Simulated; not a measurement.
A series of calculations on GeH3O2ClF2

### Relaxation

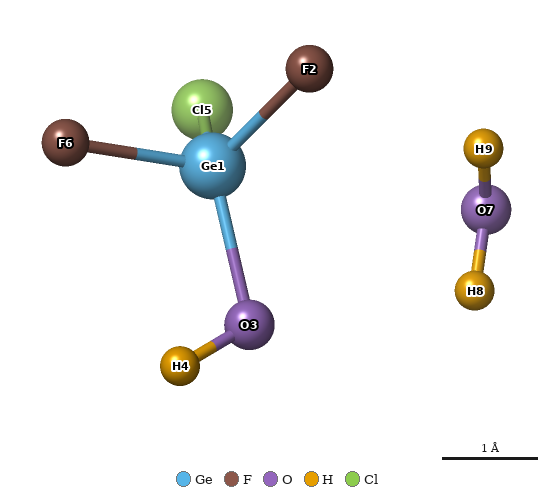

This is the input geometry for a relaxation of GeH3O2ClF2. The picture is a ball-and-stick view, seen at a tilt.

The run was meant to prepare an end point of a later path (reaction) calculation, from a guessed geometry; whether the relaxed structure still is that end point isn't judged here.

All numbers below come from RKS PBE0/def2-SVP.

Input
```yaml
crystal:
  periodic: [false, false, false]
  atoms:
    - { symbol: Ge, position_ang: [-0.150098, -0.101438, -0.082412] }
    - { symbol: F, position_ang: [-0.423175, -0.111076, 1.598597] }
    - { symbol: O, position_ang: [1.561978, -0.082503, -0.420476] }
    - { symbol: H, position_ang: [1.830032, -0.911258, -0.841722] }
    - { symbol: Cl, position_ang: [-1.323082, 1.346115, -1.051203] }
    - { symbol: F, position_ang: [-0.693197, -1.65629, -0.586407] }
    - { symbol: O, position_ang: [1.111578, 2.1742, 1.328592] }
    - { symbol: H, position_ang: [1.957242, 1.765441, 1.104497] }
    - { symbol: H, position_ang: [0.759421, 1.59571, 2.041035] }
basis:
  gaussian: { orbitals: def2-SVP }
hamiltonian:
  xc: pbe0
relax:
  f_tol: 0.03
  max_steps: 50
```

Launched with:
```bash
dft run input.yaml --threads 4 --pin off --max-ram 5120MiB --backend cpu --events-out ev --progress --plain --runs-dir out
```

> What does the optimiser find from here?

After 8 geometry steps the energy has fallen by 5.78 kcal/mol. The largest force component goes from 0.71 to 0.0068 eV/Å. The largest move after the best rigid fit is that of O7, 0.47 Å. By element the largest moves are O 0.47 Å, H 0.26 Å, Ge 0.26 Å, F 0.24 Å, Cl 0.15 Å. Near-neighbour distances that change, for instance: Ge1–O7 2.960 → 2.236 Å, Ge1–F2 1.703 → 1.735 Å, Ge1–Cl5 2.100 → 2.123 Å, Ge1–O3 1.745 → 1.765 Å. New bonds form, among them: Ge1–O7 (2.96 → 2.24 Å). Among the angles between lasting bonds that change: O3–Ge1–F6 105.2° → 98.1°, Cl5–Ge1–F6 108.1° → 101.7°, F2–Ge1–O3 110.4° → 116.5°.

The structure at the end:

```xyz
9

Ge   -0.0326    0.0684    0.0697
F    -0.4750   -0.2018    1.7254
O     1.6810   -0.0866   -0.3226
H     1.8176   -0.8961   -0.8323
Cl   -1.2709    1.4498   -0.9632
F    -0.5724   -1.4486   -0.5888
O     0.9006    1.8339    1.0748
H     1.8359    1.6348    0.9126
H     0.7464    1.6649    2.0150
```

The end point in the same view:

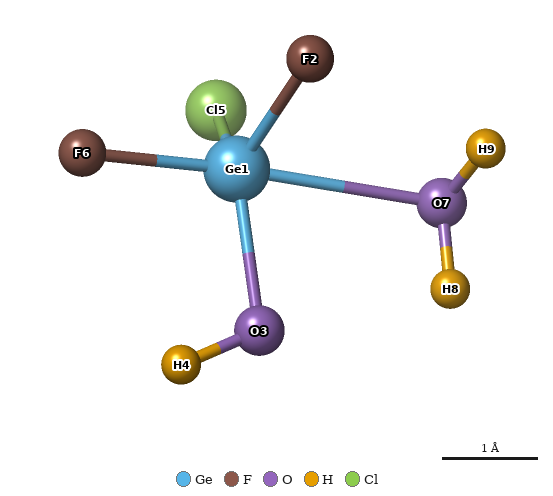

### Relaxation

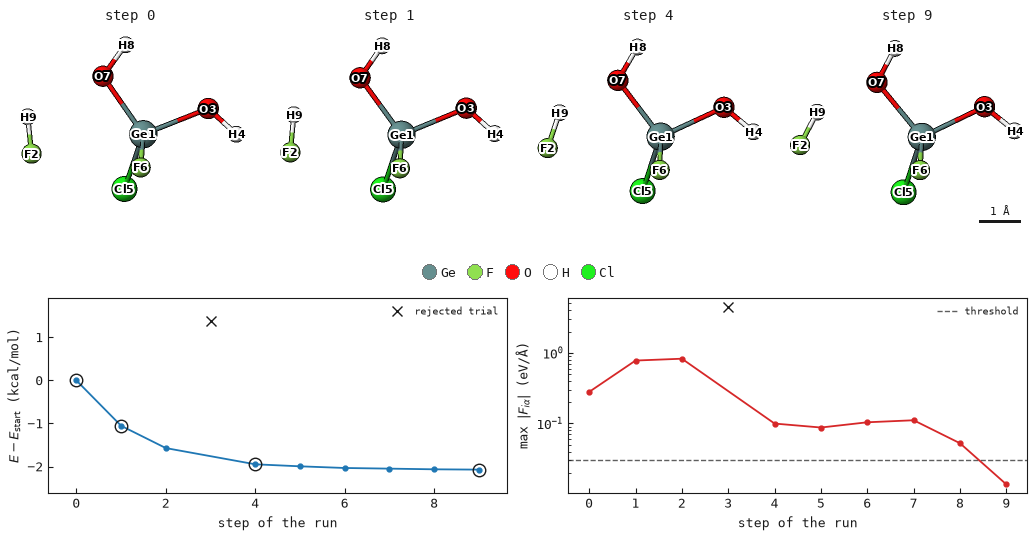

Frames of a relaxation of GeH₃O₂ClF₂, marked on the history of the run. The picture is a ball-and-stick view, seen face on.

The run was meant to prepare an end point of a later path (reaction) calculation, from a guessed geometry; whether the relaxed structure still is that end point isn't judged here.

Level of theory: RKS PBE0/def2-SVP.

Input file:
```yaml
crystal:
  periodic: [false, false, false]
  atoms:
    - { symbol: Ge, position_ang: [0.490284, 0.279242, -0.108383] }
    - { symbol: F, position_ang: [-1.113877, 0.637774, 2.257088] }
    - { symbol: O, position_ang: [1.765658, 0.095457, -1.295527] }
    - { symbol: H, position_ang: [1.590136, -0.576618, -1.963869] }
    - { symbol: Cl, position_ang: [-1.249189, 1.151235, -0.943303] }
    - { symbol: F, position_ang: [0.101123, -1.297372, 0.458499] }
    - { symbol: O, position_ang: [1.243606, 1.27304, 1.136588] }
    - { symbol: H, position_ang: [2.181357, 1.387508, 0.935865] }
    - { symbol: H, position_ang: [-0.378398, 1.068635, 2.613542] }
basis:
  gaussian: { orbitals: def2-SVP }
hamiltonian:
  xc: pbe0
relax:
  f_tol: 0.03
  max_steps: 50
```

Command:
```bash
dft run input.yaml --threads 4 --pin off --max-ram 5120MiB --backend cpu --events-out ev --progress --plain --runs-dir out
```

Q: What happens along the run?

A: The atom that moves furthest after the best rigid fit is H9 (0.35 Å). By element the largest moves are H 0.35 Å, F 0.30 Å, O 0.17 Å, Cl 0.10 Å, Ge 0.08 Å. Some distances before and after: F2–H9 0.924 → 0.935 Å, Ge1–Cl5 2.117 → 2.111 Å, Ge1–O3 1.752 → 1.747 Å. Among the angles between lasting bonds that change: Ge1–O7–H8 109.6° → 112.6°. Over 8 accepted moves (9 points after the start) the energy falls by 2.07 kcal/mol. The largest force component goes from 0.28 to 0.014 eV/Å. The line search rejected the trial step at point 3 of the run, counted from 0. From step 0 to 1: H9 moves most (0.19 Å), energy −1.05 kcal/mol. From step 1 to 4: H9 moves most (0.18 Å), energy −0.89 kcal/mol. From step 4 to 9: F2 moves most (0.18 Å), energy −0.12 kcal/mol.

Limits of the set-up: the start holds two separate molecules, 2.2 Å apart at their closest, whose relative position is a soft coordinate and is computed without a dispersion correction.

### Path

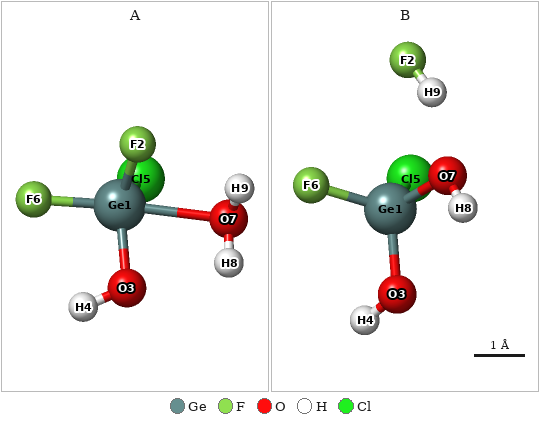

The two relaxed end points of a path for GeH3O2ClF2. A ball-and-stick model, seen at a tilt.

Level of theory: RKS PBE0/def2-SVP.

Set-up: 5 movable images; climbing image; force threshold 0.03 eV/Å; iteration limit 60.

Start:
```xyz
9

Ge   -0.0330    0.0691    0.0696
F    -0.4740   -0.2035    1.7253
O     1.6801   -0.0861   -0.3246
H     1.8158   -0.8948   -0.8357
Cl   -1.2717    1.4528   -0.9599
F    -0.5742   -1.4466   -0.5909
O     0.9020    1.8326    1.0766
H     1.8371    1.6333    0.9133
H     0.7486    1.6621    2.0168
```

End:
```xyz
9

Ge    0.4719    0.2138   -0.1485
F    -1.1413    0.9866    2.3703
O     1.8744   -0.0292   -1.1613
H     1.7442   -0.6563   -1.8824
Cl   -1.1430    1.1424   -1.1410
F    -0.0556   -1.3161    0.4263
O     1.0807    1.2031    1.1735
H     2.0458    1.2400    1.1949
H    -0.2464    1.2345    2.2587
```

What barrier does the band find between them, and by what path?

Answer. The energy climbs by 89.9 kJ/mol to image 3 and then falls by 44.2 kJ/mol, so the end point sits at +45.7 kJ/mol. Breaking: Ge1–F2 (1.73 → 2.03 at the top → 3.09 Å), O7–H9 (0.97 → 1.22 at the top → 1.71 Å). Forming: F2–H9 (2.25 → 1.13 at the top → 0.94 Å). The band converged in 13 iterations, with a climbing image at the top.

Energies of the converged images:

```csv
image,path (Å),E (kJ/mol)
0,0.00,0.0
1,0.56,9.2
2,1.12,38.4
3,1.68,89.9
4,2.25,62.5
5,2.82,47.6
6,3.38,45.7
```

The geometry at the top of the path:

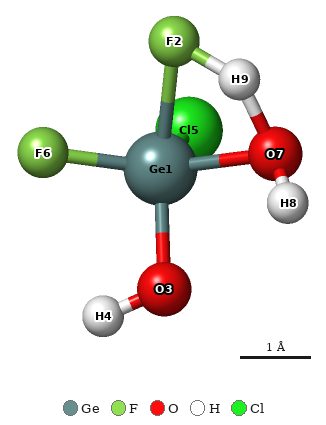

Wall times: PBE0/def2-SVP relaxation (2 runs, 9 atoms), 27 to 28 s each; PBE0/def2-SVP vibrational analysis, 1.7 min; PBE0/def2-SVP path search (9 atoms), 2.9 min. They ran on 4 threads of Intel Xeon Platinum 8259CL (Skylake/Cascade Lake). Each time covers all that its run computed. The hosts were shared, so the times are rough. The program was a development build.
